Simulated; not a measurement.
**NH3···CH2F2 (SMILES N.FCF): density, localisation and related maps**

Input file:

```
crystal:
  periodic: [false, false, false]
  atoms:
    - {symbol: N, position_ang: [0.022162, -0.020120, -1.804695]}
    - {symbol: H, position_ang: [0.759668, -0.297758, -2.440831]}
    - {symbol: H, position_ang: [-0.793376, -0.575166, -2.034669]}
    - {symbol: H, position_ang: [-0.206642, 0.943523, -2.017579]}
    - {symbol: F, position_ang: [-0.130021, 1.256162, 1.954141]}
    - {symbol: C, position_ang: [0.109553, -0.038086, 1.622182]}
    - {symbol: F, position_ang: [-0.974350, -0.772884, 1.979620]}
    - {symbol: H, position_ang: [0.244667, -0.107472, 0.539130]}
    - {symbol: H, position_ang: [0.968238, -0.388199, 2.202701]}
basis:
  gaussian: {orbitals: "def2-TZVPPD.json"}
hamiltonian: {xc: pbe0, dispersion: d4}
output: {orbitals: {seedname: orbitals}}
```

Command:

```sh
dft run in.yaml --threads 4 --pin off --events-out ev --progress --plain --max-ram 9574MiB
```

Geometry: PBE0-D4/def2-TZVP.

Theory: RKS PBE0-D4/def2-TZVPPD.

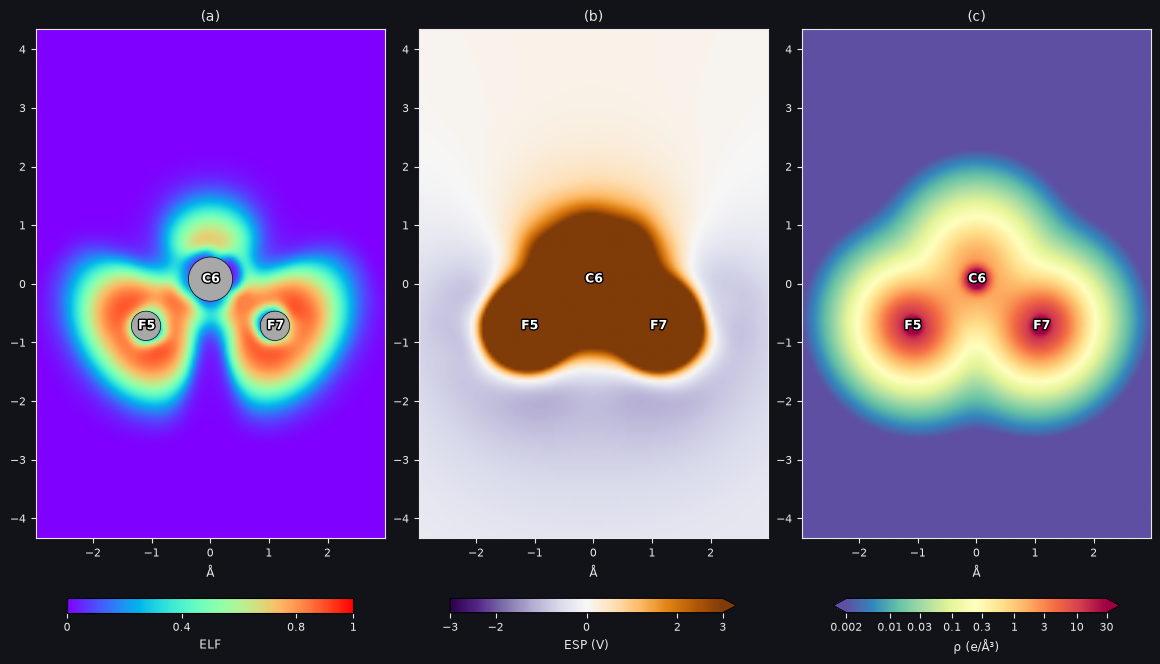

Figure 1. (a) ELF; (b) electrostatic potential; (c) electron density on the plane of atoms F5, C6 and F7. Grey discs cover the atomic cores in the ELF map.

Q: Interpret the plot.

A:
- The section cuts through F and C sites.
- C–F (1.36 Å): ρ is about 2.2 e/Å³ halfway, with its minimum of 1.8 e/Å³ about 0.5 Å from C; the ELF peaks at about 0.85 between the atoms; a shared but strongly polarised pair.
- The ELF also peaks beside F5 and F7, away from the bonds: lone-pair regions.
- Outside the dense part of the complex the potential is most negative (−1.1 V) near F5 and F7.

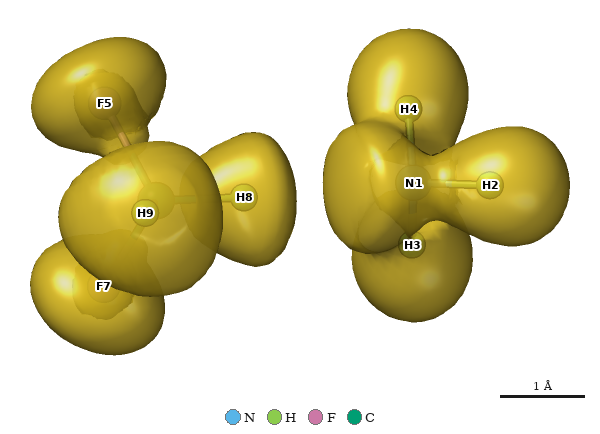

Figure 2. Isosurface of the electron localisation function at 0.75 (yellow), seen at a tilt. Only the valence region is drawn (cores and ρ < 0.01 e/Å³ removed).

Q: Describe the localisation domains.

A: The ELF exceeds this value in two regions around hydrogen nuclei, two regions on F in which the atom's valence shell and bonds are merged and one joined region spread over several atoms (H, N), in which their bonds and any lone pairs are merged. Profiles from the grid: N1···H8 (2.36 Å): the ELF dips to about 0.05 between them.

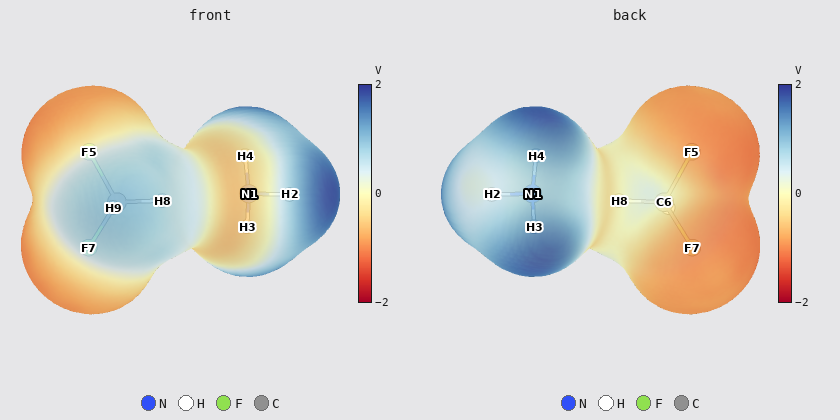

Figure 3. The electrostatic potential painted on the density surface at 0.002 e/bohr³, seen from the front and from behind; the colour scale runs from red (negative) to blue (positive).

Q: Describe the electrostatic potential map.

A: The most negative region (about −1.1 V) lies over F5 and F7, the most positive (about +1.8 V) over H2, H3 and H4.

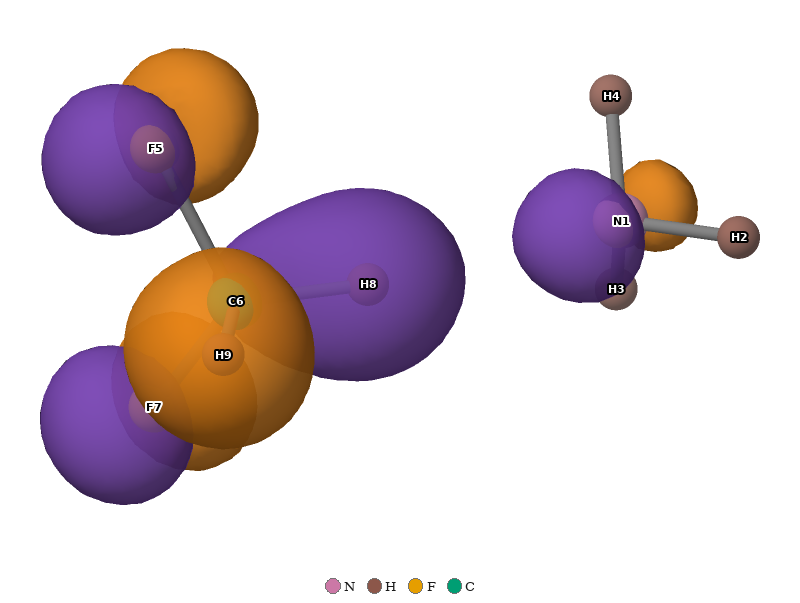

Figure 4. The HOMO−1 at ±0.15 Å⁻³ᐟ² (orange and purple are the two phases), seen at a tilt.

Q: Describe this orbital and give its energy.

A: Its weight (Hirshfeld) is mainly on F5 (about 25 %), F7 (about 25 %), C6 (about 20 %), H9 (about 10 %), H8 (about 10 %) and N1 (about 5 %). Its energy is −9.53 eV.

Cost: the PBE0-D4/def2-TZVPPD run behind this (9 atoms in its input) needed 2 s of wall time on 4 threads of Arm Neoverse V1. The host was shared, and the program was a development build.
